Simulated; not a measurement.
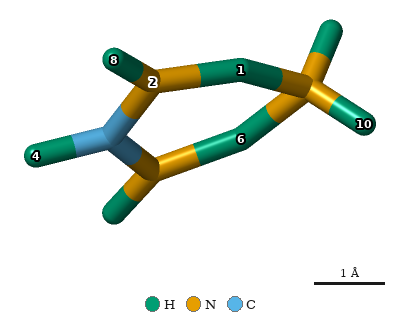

CH₇N₃ (coarse preliminary run), before the saddle-point search. The picture is a stick view, seen from a free direction.

The reaction that was planned forms N5–H6, H1–N7 and breaks H1–N2, H6–N7 (atoms numbered from 1 in input order).

These are results of RKS PBE0-D4/def2-SVP, not measurements.

Input file:
```yaml
crystal:
  periodic: [false, false, false]
  atoms:
    - {symbol: H, position_ang: [-0.648371, 0.290897, 0.855674]}
    - {symbol: N, position_ang: [0.640308, 0.652689, 0.956341]}
    - {symbol: C, position_ang: [1.268527, 0.239650, -0.122382]}
    - {symbol: H, position_ang: [2.351402, 0.444311, -0.226565]}
    - {symbol: N, position_ang: [0.645070, -0.409383, -1.081000]}
    - {symbol: H, position_ang: [-0.645134, -0.536686, -0.730840]}
    - {symbol: N, position_ang: [-1.622003, -0.306727, 0.156918]}
    - {symbol: H, position_ang: [1.203612, 1.142902, 1.638950]}
    - {symbol: H, position_ang: [1.211676, -0.687003, -1.871857]}
    - {symbol: H, position_ang: [-2.372789, 0.302873, -0.162842]}
    - {symbol: H, position_ang: [-2.032297, -1.133623, 0.587503]}
basis:
  gaussian: {orbitals: def2-SVP}
hamiltonian: {xc: pbe0, dispersion: d4}
saddle:
  f_tol: 0.04
  max_steps: 70
  order_check: false
  mode_guess:
    - [-1.6871, -0.7158, -0.5968]
    - [0.9601, 0.2695, 0.0750]
    - [0.0000, 0.0000, 0.0000]
    - [0.0000, 0.0000, 0.0000]
    - [-0.9607, -0.0948, 0.2607]
    - [1.6898, -0.0768, -0.9233]
    - [-0.0020, 0.6179, 1.1844]
    - [0.0000, 0.0000, 0.0000]
    - [0.0000, 0.0000, 0.0000]
    - [0.0000, 0.0000, 0.0000]
    - [0.0000, 0.0000, 0.0000]
```

### Predict the outcome.

The largest moves after the best rigid fit, 0.12 Å, are those of H1 and H6. Largest moves by element: H 0.12 Å, N 0.06 Å, C 0.02 Å. Near-neighbour distances that change, for instance: H1–N7 1.339 → 1.177 Å, H1–N2 1.342 → 1.434 Å. Among the angles between lasting bonds that change: H1–N7–H6 83.8° → 88.6°, C3–N5–H9 116.1° → 114.0°. The search converged after 8 steps with a largest force component of 0.034 eV/Å and a curvature of −5.73 eV/Å² along the mode that it followed. The run took of the order of 80 core-seconds on a shared host.

The structure at the end:

```xyz
11

H    -0.7374    0.2409    0.7998
N     0.6263    0.6526    0.9638
C     1.2498    0.2360   -0.1203
H     2.3351    0.4411   -0.2252
N     0.6304   -0.4154   -1.0845
H    -0.7343   -0.5193   -0.6581
N    -1.5604   -0.2946    0.1504
H     1.2241    1.1388    1.6212
H     1.2311   -0.6751   -1.8577
H    -2.3049    0.3205   -0.1720
H    -1.9597   -1.1255    0.5826
```

After the run, drawn alike:

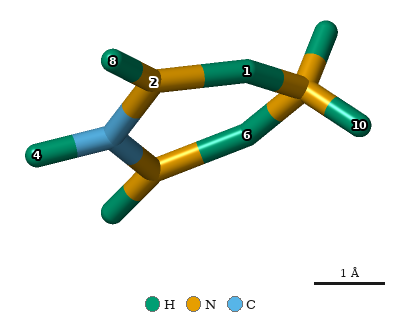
